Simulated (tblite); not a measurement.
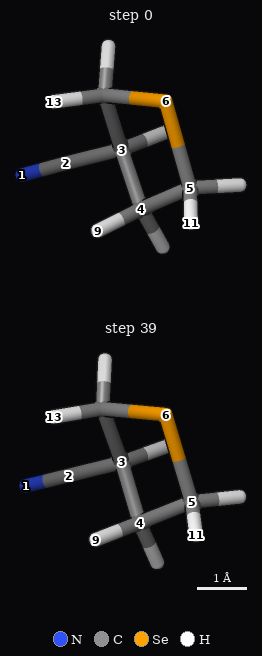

The structure of C5H7NSe before (top) and after (bottom) a relaxation, at one scale.

The picture is a stick view, seen from a free direction.

These are results of tblite, GFN2-xTB geometry optimisation, gas phase, not measurements. 

Q: Describe what moved and what it gained.

A: Over 39 geometry steps the energy falls by 0.131 eV. An H atom moves most after the best rigid fit: 0.14 Å. Largest moves by element: H 0.14 Å, N 0.10 Å, C 0.07 Å, Se 0.01 Å. Some distances before and after: C–Se 1.939 → 1.979 Å, C–C 1.481 → 1.442 Å, C–H 1.127 → 1.092 Å, C–C 1.507 → 1.534 Å. Among the angles between lasting bonds that change: C–C–H 109.0° → 111.7°, C–C–H 108.1° → 110.3°, Se–C–H 110.9° → 108.9°.
